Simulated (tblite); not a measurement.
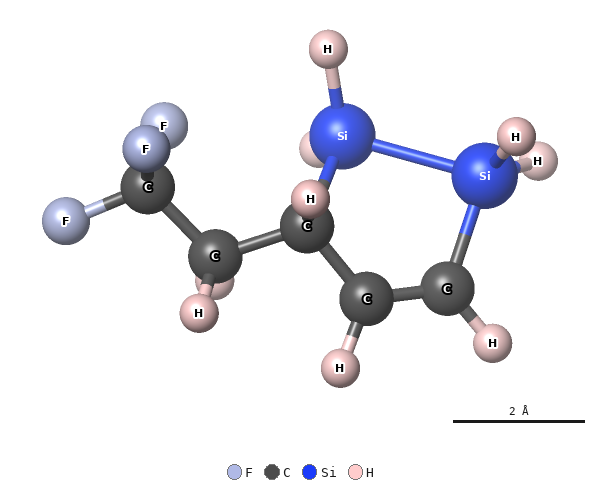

Figure 1. The structure as given in the input (ball-and-stick view, seen at a tilt).

**C5H9F3Si2: geometry relaxation (part 1 of 2)**

The run: geometry relaxation of C5H9F3Si2. Method and program: GFN2-xTB geometry optimisation, gas phase (tblite 0.8.0).

It belongs to a series of runs on one base structure; here: H on C replaced by CH2CF3.

## The input
```
{"job": {"kind": "relax", "xc": "GFN2-xTB", "basis": "xTB"}, "charge": 0, "multiplicity": 1}
F     -3.747300     0.552100    -0.256400
C     -2.442600     0.774400     0.154100
F     -1.981300     1.836600    -0.613100
F     -2.434000     1.080200     1.488900
C     -1.592300    -0.397700    -0.207500
C     -0.148000    -0.258900     0.194100
C      0.573700    -1.448500    -0.230900
C      1.839500    -1.446500    -0.495000
Si     2.704400     0.162400    -0.324200
Si     0.682400     1.208600    -0.604800
H     -2.018600    -1.324600     0.216400
H     -1.604900    -0.530800    -1.315100
H     -0.086500    -0.095400     1.329800
H     -0.006400    -2.430900    -0.324000
H      2.388900    -2.341000    -0.818600
H      3.616300     0.474800    -1.385200
H      3.213200     0.393200     1.027300
H      0.662600     2.415800     0.204200
H      0.371600     1.385600    -2.002100
```

The first line tells a small driver script what to run in tblite; the rest is the geometry in Å.

Launch command:
```bash
OMP_NUM_THREADS=1 python <driver script> task.json out
```

## Log
```
step      E/eV     max force
  0    -895.00739    3.305
  1    -895.32770    2.168
  2    -895.45162    0.976
  3    -895.51813    0.589
  4    -895.57120    0.408
  5    -895.60182    0.483
  6    -895.63990    0.374
  7    -895.66834    0.396
  8    -895.69643    0.354
  9    -895.71843    0.321
 10    -895.73458    0.263
 11    -895.74451    0.222
 12    -895.75118    0.215
 13    -895.75594    0.155
 14    -895.75909    0.105
 15    -895.76126    0.108
 16    -895.76310    0.092
 17    -895.76489    0.101
 18    -895.76664    0.105
 19    -895.76837    0.114
 20    -895.77012    0.108
 21    -895.77187    0.086
 22    -895.77356    0.096
 23    -895.77511    0.106
 24    -895.77653    0.091
 25    -895.77788    0.084
 26    -895.77931    0.086
 27    -895.78100    0.091
 28    -895.78298    0.105
 29    -895.78502    0.131
 30    -895.78680    0.124
 31    -895.78826    0.090
 32    -895.78951    0.095
 33    -895.79059    0.077
 34    -895.79154    0.109
 35    -895.79242    0.106
 36    -895.79330    0.091
 37    -895.79414    0.087
 38    -895.79475    0.052
 39    -895.79514    0.044
 40    -895.79546    0.041
 41    -895.79586    0.056
 42    -895.79635    0.060
 43    -895.79691    0.060
 44    -895.79750    0.065
 45    -895.79813    0.056
 46    -895.79878    0.065
 47    -895.79939    0.055
 48    -895.79990    0.059
 49    -895.80033    0.056
 50    -895.80071    0.046
 51    -895.80105    0.053
 52    -895.80133    0.041
 53    -895.80156    0.034
 54    -895.80179    0.031
 55    -895.80202    0.043
 56    -895.80222    0.043
 57    -895.80241    0.030
 58    -895.80260    0.032
 59    -895.80286    0.043
 60    -895.80319    0.059
 61    -895.80357    0.060
 62    -895.80396    0.047
 63    -895.80438    0.042
 64    -895.80481    0.043
 65    -895.80522    0.045
 66    -895.80556    0.042
 67    -895.80588    0.041
 68    -895.80629    0.056
 69    -895.80686    0.065
 70    -895.80754    0.069
 71    -895.80820    0.060
 72    -895.80871    0.048
 73    -895.80911    0.043
 74    -895.80949    0.047
 75    -895.80990    0.047
 76    -895.81036    0.054
 77    -895.81086    0.060
 78    -895.81130    0.042
 79    -895.81156    0.043
 80    -895.81178    0.031
 81    -895.81192    0.026
 82    -895.81206    0.040
 83    -895.81222    0.030
 84    -895.81245    0.025
 85    -895.81265    0.029
 86    -895.81275    0.026
 87    -895.81287    0.021
 88    -895.81296    0.019
 89    -895.81304    0.019
 90    -895.81312    0.024
 91    -895.81321    0.025
 92    -895.81332    0.022
 93    -895.81341    0.020
 94    -895.81348    0.020
 95    -895.81354    0.020
 96    -895.81362    0.021
 97    -895.81372    0.023
 98    -895.81380    0.021
 99    -895.81386    0.012
100    -895.81389    0.013
101    -895.81393    0.015
102    -895.81398    0.016
103    -895.81404    0.017
104    -895.81410    0.019
105    -895.81415    0.016
106    -895.81420    0.013
107    -895.81424    0.014
108    -895.81428    0.018
109    -895.81434    0.022
110    -895.81442    0.030
111    -895.81453    0.028
112    -895.81465    0.022
113    -895.81472    0.015
114    -895.81475    0.032
115    -895.81478    0.017
116    -895.81482    0.020
117    -895.81497    0.029
118    -895.81505    0.025
119    -895.81516    0.023
120    -895.81522    0.024
121    -895.81531    0.027
122    -895.81540    0.031
123    -895.81549    0.021
124    -895.81554    0.012
125    -895.81556    0.010
```

## Trajectory as extended XYZ (Å, eV, eV/Å), 25 of the 126 frames kept, from step=0 to step=125
```
19
Properties=species:S:1:pos:R:3:forces:R:3 step=0 energy=-895.00739
F    -3.7473    0.5521   -0.2564    1.1890   0.6070   0.7950
C    -2.4426    0.7744    0.1541   -0.3810   0.2410  -0.7200
F    -1.9813    1.8366   -0.6131   -0.9530  -0.3840   1.2990
F    -2.4340    1.0802    1.4889   -0.1790   0.0360  -1.7180
C    -1.5923   -0.3977   -0.2075   -0.3110  -1.2920  -0.4150
C    -0.1480   -0.2589    0.1941   -0.9840   0.6810   1.7430
C     0.5737   -1.4485   -0.2309   -1.9670  -2.6470   0.2180
C     1.8395   -1.4465   -0.4950    2.5440  -1.3400  -0.6500
Si    2.7044    0.1624   -0.3242    0.0710   1.2500   0.2330
Si    0.6824    1.2086   -0.6048    1.3700   1.1270  -0.0050
H    -2.0186   -1.3246    0.2164   -0.1130   0.3350   0.0330
H    -1.6049   -0.5308   -1.3151   -0.3040   0.2650   0.5990
H    -0.0865   -0.0954    1.3298   -0.0880  -0.4350  -1.2200
H    -0.0064   -2.4309   -0.3240    0.5020   1.3130   0.1550
H     2.3889   -2.3410   -0.8186   -0.4940   0.2340   0.2190
H     3.6163    0.4748   -1.3852    0.6470  -0.0990  -0.2600
H     3.2132    0.3932    1.0273    0.2920  -0.1590  -0.0320
H     0.6626    2.4158    0.2042   -0.4350   0.1770  -0.0100
H     0.3716    1.3856   -2.0021   -0.4060   0.0870  -0.2630
19
Properties=species:S:1:pos:R:3:forces:R:3 step=5 energy=-895.60182
F    -3.7352    0.5911   -0.2158   -0.1360  -0.1370  -0.1280
C    -2.4418    0.7520    0.1078   -0.2650   0.3740   0.1520
F    -2.0428    1.8604   -0.5392    0.0340   0.0850  -0.2260
F    -2.4411    1.0920    1.3982    0.1090  -0.0870   0.4270
C    -1.6042   -0.4425   -0.2185   -0.0360   0.0170  -0.1460
C    -0.1540   -0.2634    0.1967   -0.0360   0.1760   0.1200
C     0.5904   -1.4984   -0.2014    0.0630  -0.1640  -0.1790
C     1.8881   -1.4771   -0.4877    0.1910  -0.0990   0.0190
Si    2.7312    0.2060   -0.3282    0.2050  -0.1990  -0.0590
Si    0.7441    1.2652   -0.6040   -0.1440   0.0360   0.1020
H    -2.0582   -1.3301    0.2362   -0.0310   0.1210  -0.0240
H    -1.6358   -0.5262   -1.3032   -0.1300  -0.2180  -0.1740
H    -0.1037   -0.1345    1.2906   -0.0530  -0.0910  -0.1820
H    -0.0116   -2.4024   -0.3152    0.1840   0.1350   0.1000
H     2.3855   -2.3812   -0.8183   -0.0300   0.0620   0.1420
H     3.6889    0.4588   -1.3975    0.2860  -0.1200   0.0750
H     3.2596    0.3773    1.0306    0.2360  -0.0730  -0.1080
H     0.6042    2.4639    0.2125   -0.2870   0.0890  -0.0750
H     0.3268    1.3985   -2.0057   -0.1610   0.0930   0.1670
19
Properties=species:S:1:pos:R:3:forces:R:3 step=10 energy=-895.73458
F    -3.7613    0.5930   -0.2099   -0.0190   0.0400   0.1320
C    -2.4687    0.7842    0.1104    0.1410  -0.1930  -0.1100
F    -2.0921    1.8959   -0.5420   -0.0610   0.0410   0.0770
F    -2.4265    1.0733    1.4241   -0.0450  -0.0180  -0.2160
C    -1.6289   -0.4224   -0.2524    0.1490  -0.0290   0.0070
C    -0.1624   -0.2589    0.1630    0.0700   0.0220  -0.0890
C     0.6214   -1.4869   -0.2216   -0.1450   0.0760  -0.0040
C     1.9289   -1.4913   -0.4695   -0.1120   0.1400  -0.0980
Si    2.7881    0.1881   -0.3525   -0.0790   0.1020  -0.0310
Si    0.7562    1.2884   -0.5702    0.0460  -0.0690  -0.0200
H    -2.0876   -1.2872    0.2380    0.0010   0.0210   0.0490
H    -1.6973   -0.5807   -1.3329   -0.0460   0.1480   0.0520
H    -0.1312   -0.1792    1.2541   -0.0390   0.0380   0.0620
H     0.0285   -2.3894   -0.2858    0.0050  -0.1730  -0.0380
H     2.4019   -2.4157   -0.7765    0.0410   0.0890   0.1670
H     3.8226    0.4034   -1.3740   -0.0240  -0.1050   0.1010
H     3.3703    0.3415    0.9918    0.1120  -0.0350  -0.0990
H     0.4779    2.5134    0.1901   -0.0250  -0.1480  -0.0490
H     0.2505    1.4397   -1.9460    0.0310   0.0530   0.1080
19
Properties=species:S:1:pos:R:3:forces:R:3 step=16 energy=-895.76310
F    -3.7686    0.5867   -0.1926    0.0380   0.0110   0.0060
C    -2.4686    0.7817    0.1003    0.0180  -0.0430   0.0350
F    -2.1102    1.9073   -0.5399   -0.0560  -0.0580   0.0030
F    -2.4199    1.0639    1.4119    0.0100   0.0290   0.0040
C    -1.6263   -0.4197   -0.2623   -0.0490   0.0460  -0.0030
C    -0.1630   -0.2597    0.1533   -0.0830  -0.0070  -0.0390
C     0.6107   -1.4894   -0.2298   -0.0140   0.0490   0.0170
C     1.9160   -1.4687   -0.4821   -0.0150  -0.0190   0.0810
Si    2.7898    0.1983   -0.3594   -0.0100   0.0390   0.0080
Si    0.7611    1.2842   -0.5668   -0.0240  -0.0110  -0.0080
H    -2.0853   -1.2762    0.2460    0.0190   0.0150  -0.0720
H    -1.7131   -0.5639   -1.3418    0.0210   0.0130   0.0180
H    -0.1434   -0.1790    1.2472    0.0030   0.0030  -0.0040
H     0.0407   -2.4111   -0.2861   -0.0030   0.0000   0.0010
H     2.4140   -2.3937   -0.7266    0.0760  -0.0340  -0.0020
H     3.8490    0.3648   -1.3549    0.0010  -0.0410  -0.0600
H     3.4231    0.3255    0.9607    0.0440  -0.0040   0.0090
H     0.4441    2.4947    0.1853    0.0050  -0.0110   0.0780
H     0.2401    1.4635   -1.9244    0.0180   0.0250  -0.0720
19
Properties=species:S:1:pos:R:3:forces:R:3 step=21 energy=-895.77187
F    -3.7728    0.5800   -0.1795   -0.0480  -0.0320   0.0640
C    -2.4732    0.7774    0.1070   -0.0410   0.0520  -0.0170
F    -2.1305    1.9009   -0.5433    0.0290   0.0300  -0.0370
F    -2.4108    1.0715    1.4147   -0.0100  -0.0240   0.0120
C    -1.6330   -0.4160   -0.2688    0.0110  -0.0180  -0.0240
C    -0.1735   -0.2587    0.1437    0.0620  -0.0060   0.0300
C     0.6053   -1.4894   -0.2271    0.0660  -0.0310  -0.0200
C     1.9149   -1.4640   -0.4577    0.0540   0.0050   0.0130
Si    2.7892    0.2092   -0.3592    0.0090  -0.0520   0.0050
Si    0.7486    1.2857   -0.5747    0.0620   0.0310   0.0070
H    -2.0846   -1.2816    0.2254   -0.0340  -0.0320  -0.0420
H    -1.7120   -0.5436   -1.3492   -0.0360  -0.0060  -0.0420
H    -0.1506   -0.1751    1.2380   -0.0060   0.0160  -0.0050
H     0.0406   -2.4162   -0.2871    0.0110   0.0550   0.0150
H     2.4373   -2.3805   -0.6968   -0.0540   0.0110   0.0440
H     3.8479    0.3303   -1.3705   -0.0790  -0.0120  -0.0030
H     3.4612    0.3196    0.9481   -0.0230   0.0320  -0.0500
H     0.4371    2.4756    0.2186    0.0040  -0.0350  -0.0030
H     0.2492    1.4841   -1.9437    0.0230   0.0150   0.0520
19
Properties=species:S:1:pos:R:3:forces:R:3 step=26 energy=-895.77931
F    -3.7879    0.5676   -0.1450    0.0140   0.0140  -0.0210
C    -2.4826    0.7778    0.1081    0.0290  -0.0580  -0.0010
F    -2.1504    1.8992   -0.5540   -0.0570  -0.0210   0.0260
F    -2.4037    1.0721    1.4153    0.0520   0.0030  -0.0220
C    -1.6378   -0.4128   -0.2849    0.0260  -0.0050  -0.0170
C    -0.1741   -0.2573    0.1338   -0.0210   0.0390  -0.0320
C     0.6139   -1.4859   -0.2237   -0.0670   0.0220   0.0380
C     1.9266   -1.4618   -0.4294   -0.0440  -0.0360  -0.0210
Si    2.7930    0.2082   -0.3592    0.0180   0.0010  -0.0180
Si    0.7591    1.2897   -0.5741   -0.0410  -0.0260   0.0420
H    -2.0929   -1.2903    0.1873    0.0160   0.0170   0.0030
H    -1.7235   -0.5262   -1.3677    0.0170   0.0310  -0.0150
H    -0.1589   -0.1679    1.2281   -0.0140  -0.0010  -0.0170
H     0.0462   -2.4077   -0.2829    0.0010  -0.0510   0.0030
H     2.4493   -2.3787   -0.6534   -0.0020  -0.0630   0.0270
H     3.8249    0.2930   -1.3933    0.0120   0.0280  -0.0790
H     3.4946    0.3283    0.9235    0.0190   0.0610   0.0570
H     0.4293    2.4504    0.2504    0.0200   0.0320  -0.0040
H     0.2650    1.5116   -1.9407    0.0210   0.0140   0.0520
19
Properties=species:S:1:pos:R:3:forces:R:3 step=31 energy=-895.78826
F    -3.7998    0.5502   -0.1091    0.0270  -0.0370   0.0030
C    -2.4887    0.7672    0.1069    0.0060   0.0390  -0.0090
F    -2.1900    1.8925   -0.5625    0.0020   0.0280  -0.0240
F    -2.3715    1.0672    1.4097    0.0190  -0.0350   0.0080
C    -1.6401   -0.4102   -0.3134   -0.0130   0.0250   0.0010
C    -0.1811   -0.2529    0.1185    0.0010  -0.0600   0.0210
C     0.6110   -1.4854   -0.2102    0.0190  -0.0430  -0.0570
C     1.9269   -1.4715   -0.4036    0.0050   0.0100   0.0620
Si    2.8053    0.1983   -0.3629   -0.0230  -0.0050  -0.0030
Si    0.7704    1.2894   -0.5538    0.0480   0.0270   0.0010
H    -2.0931   -1.2984    0.1404    0.0300  -0.0010  -0.0180
H    -1.7269   -0.4933   -1.3994    0.0430  -0.0030   0.0090
H    -0.1762   -0.1569    1.2118   -0.0510  -0.0280   0.0230
H     0.0498   -2.4115   -0.2727   -0.0370  -0.0190   0.0440
H     2.4484   -2.4004   -0.5887   -0.0390   0.0150   0.0000
H     3.7877    0.2670   -1.4526   -0.0150   0.0240   0.0420
H     3.5298    0.3713    0.9087   -0.0120  -0.0020  -0.0890
H     0.4343    2.4366    0.2856    0.0160   0.0450   0.0140
H     0.2942    1.5501   -1.9147   -0.0250   0.0190  -0.0290
19
Properties=species:S:1:pos:R:3:forces:R:3 step=36 energy=-895.79330
F    -3.7990    0.5301   -0.0860   -0.0120   0.0050  -0.0030
C    -2.4877    0.7661    0.1033   -0.0020  -0.0200  -0.0040
F    -2.2155    1.8957   -0.5707    0.0030  -0.0040   0.0270
F    -2.3466    1.0573    1.4059   -0.0010   0.0250  -0.0100
C    -1.6384   -0.4035   -0.3328    0.0460  -0.0220  -0.0250
C    -0.1844   -0.2561    0.1130    0.0300   0.0470   0.0190
C     0.6055   -1.4925   -0.2072   -0.0070   0.0100   0.0690
C     1.9247   -1.4780   -0.3737   -0.0040  -0.0220  -0.0320
Si    2.8026    0.1931   -0.3697   -0.0310  -0.0230  -0.0190
Si    0.7789    1.2950   -0.5421   -0.0910   0.0070  -0.0050
H    -2.0859   -1.3015    0.1059   -0.0230   0.0070  -0.0190
H    -1.7149   -0.4725   -1.4189    0.0160   0.0010  -0.0390
H    -0.2007   -0.1636    1.2074    0.0110  -0.0320   0.0030
H     0.0431   -2.4208   -0.2548    0.0050   0.0340   0.0150
H     2.4424   -2.4105   -0.5475    0.0130   0.0040   0.0040
H     3.7634    0.2572   -1.4759    0.0100   0.0060  -0.0010
H     3.5536    0.3956    0.8751    0.0260  -0.0110   0.0040
H     0.4438    2.4380    0.3096    0.0260  -0.0150  -0.0180
H     0.3050    1.5801   -1.9028   -0.0150   0.0000   0.0330
19
Properties=species:S:1:pos:R:3:forces:R:3 step=42 energy=-895.79635
F    -3.7990    0.5192   -0.0766    0.0170   0.0000  -0.0040
C    -2.4867    0.7619    0.0989    0.0130   0.0040  -0.0070
F    -2.2281    1.8968   -0.5701    0.0060   0.0060  -0.0260
F    -2.3325    1.0547    1.4002   -0.0160  -0.0230  -0.0040
C    -1.6317   -0.4016   -0.3494   -0.0280   0.0110   0.0180
C    -0.1841   -0.2560    0.1190   -0.0360   0.0150  -0.0190
C     0.6062   -1.4939   -0.1919   -0.0210   0.0220   0.0230
C     1.9238   -1.4837   -0.3659   -0.0100   0.0090   0.0050
Si    2.7954    0.1892   -0.3781    0.0240   0.0420  -0.0150
Si    0.7693    1.2965   -0.5343    0.0590  -0.0100   0.0000
H    -2.0882   -1.3018    0.0746   -0.0040  -0.0230  -0.0220
H    -1.6973   -0.4591   -1.4387    0.0240   0.0230   0.0320
H    -0.2132   -0.1734    1.2135   -0.0010   0.0090   0.0030
H     0.0368   -2.4166   -0.2306    0.0100  -0.0340   0.0220
H     2.4423   -2.4174   -0.5250    0.0180  -0.0160  -0.0190
H     3.7522    0.2546   -1.4886   -0.0120  -0.0040  -0.0130
H     3.5721    0.4010    0.8510   -0.0080  -0.0210   0.0030
H     0.4571    2.4409    0.3202   -0.0020   0.0030   0.0140
H     0.2958    1.5979   -1.8900   -0.0340  -0.0120   0.0110
19
Properties=species:S:1:pos:R:3:forces:R:3 step=47 energy=-895.79939
F    -3.7971    0.5107   -0.0751   -0.0190   0.0030  -0.0180
C    -2.4855    0.7586    0.0920   -0.0180  -0.0050   0.0060
F    -2.2360    1.8954   -0.5789    0.0060  -0.0140   0.0230
F    -2.3250    1.0455    1.3933   -0.0240   0.0280   0.0030
C    -1.6282   -0.3991   -0.3611    0.0260   0.0050  -0.0220
C    -0.1884   -0.2541    0.1299    0.0310  -0.0200   0.0100
C     0.6047   -1.4934   -0.1704    0.0230  -0.0230   0.0110
C     1.9209   -1.4837   -0.3611    0.0020   0.0080   0.0190
Si    2.7962    0.1911   -0.3921   -0.0100  -0.0540   0.0010
Si    0.7716    1.2959   -0.5249   -0.0190   0.0130   0.0130
H    -2.0954   -1.3118    0.0253    0.0370   0.0280   0.0160
H    -1.6644   -0.4301   -1.4511   -0.0160   0.0080  -0.0340
H    -0.2270   -0.1721    1.2245   -0.0160   0.0100  -0.0180
H     0.0368   -2.4195   -0.1852    0.0380   0.0030   0.0120
H     2.4431   -2.4195   -0.5100   -0.0330   0.0420  -0.0130
H     3.7341    0.2526   -1.5173    0.0060   0.0000  -0.0190
H     3.5862    0.3941    0.8307   -0.0060  -0.0090  -0.0150
H     0.4779    2.4408    0.3366   -0.0070  -0.0050   0.0170
H     0.2657    1.6079   -1.8671   -0.0020  -0.0160   0.0070
19
Properties=species:S:1:pos:R:3:forces:R:3 step=52 energy=-895.80133
F    -3.7997    0.5041   -0.0772    0.0110  -0.0130  -0.0230
C    -2.4880    0.7556    0.0879    0.0050   0.0130  -0.0100
F    -2.2429    1.8941   -0.5802   -0.0060   0.0330  -0.0030
F    -2.3281    1.0446    1.3890   -0.0160  -0.0140   0.0000
C    -1.6223   -0.3935   -0.3755   -0.0010   0.0020   0.0120
C    -0.1879   -0.2544    0.1345   -0.0040   0.0240   0.0010
C     0.6068   -1.4949   -0.1520   -0.0030   0.0090   0.0040
C     1.9206   -1.4819   -0.3508    0.0070  -0.0140  -0.0180
Si    2.7978    0.1863   -0.4045   -0.0050   0.0330  -0.0150
Si    0.7728    1.2972   -0.5145   -0.0060   0.0050   0.0010
H    -2.0884   -1.3115   -0.0041    0.0100  -0.0150   0.0070
H    -1.6499   -0.4075   -1.4673   -0.0110   0.0020   0.0190
H    -0.2427   -0.1686    1.2273   -0.0110  -0.0010   0.0080
H     0.0481   -2.4256   -0.1510   -0.0090  -0.0030   0.0100
H     2.4403   -2.4162   -0.5000    0.0190  -0.0360  -0.0030
H     3.7240    0.2454   -1.5408   -0.0080  -0.0050  -0.0060
H     3.5997    0.3859    0.8097    0.0100   0.0030   0.0000
H     0.4845    2.4377    0.3557   -0.0020  -0.0150   0.0110
H     0.2454    1.6125   -1.8482    0.0200  -0.0070   0.0060
19
Properties=species:S:1:pos:R:3:forces:R:3 step=57 energy=-895.80241
F    -3.7971    0.4986   -0.0928    0.0010   0.0060  -0.0210
C    -2.4884    0.7574    0.0833   -0.0020  -0.0150   0.0030
F    -2.2445    1.9011   -0.5785   -0.0020  -0.0200   0.0130
F    -2.3394    1.0416    1.3866   -0.0160  -0.0060  -0.0020
C    -1.6177   -0.3897   -0.3775   -0.0010   0.0010   0.0020
C    -0.1863   -0.2520    0.1407   -0.0030  -0.0120   0.0010
C     0.6098   -1.4945   -0.1416   -0.0040   0.0040  -0.0030
C     1.9220   -1.4842   -0.3545   -0.0100   0.0090  -0.0030
Si    2.7960    0.1882   -0.4135    0.0150  -0.0260   0.0030
Si    0.7716    1.2982   -0.5077    0.0240  -0.0060   0.0030
H    -2.0797   -1.3128   -0.0125   -0.0170   0.0200   0.0060
H    -1.6447   -0.3979   -1.4692    0.0140  -0.0120   0.0030
H    -0.2526   -0.1662    1.2330    0.0150  -0.0070   0.0040
H     0.0519   -2.4262   -0.1287   -0.0080   0.0130   0.0080
H     2.4401   -2.4216   -0.5028   -0.0070   0.0220   0.0050
H     3.7161    0.2453   -1.5546   -0.0060   0.0010  -0.0040
H     3.6031    0.3816    0.7997    0.0050   0.0060  -0.0210
H     0.4891    2.4339    0.3685   -0.0080   0.0070   0.0120
H     0.2407    1.6083   -1.8397    0.0110   0.0140  -0.0120
```

Run time: the GFN2-xTB geometry optimisation behind this (19 atoms in its input) took 1.3 s on one thread of Arm Neoverse V1, with a peak memory of 0.18 GiB. The host was shared with other jobs.
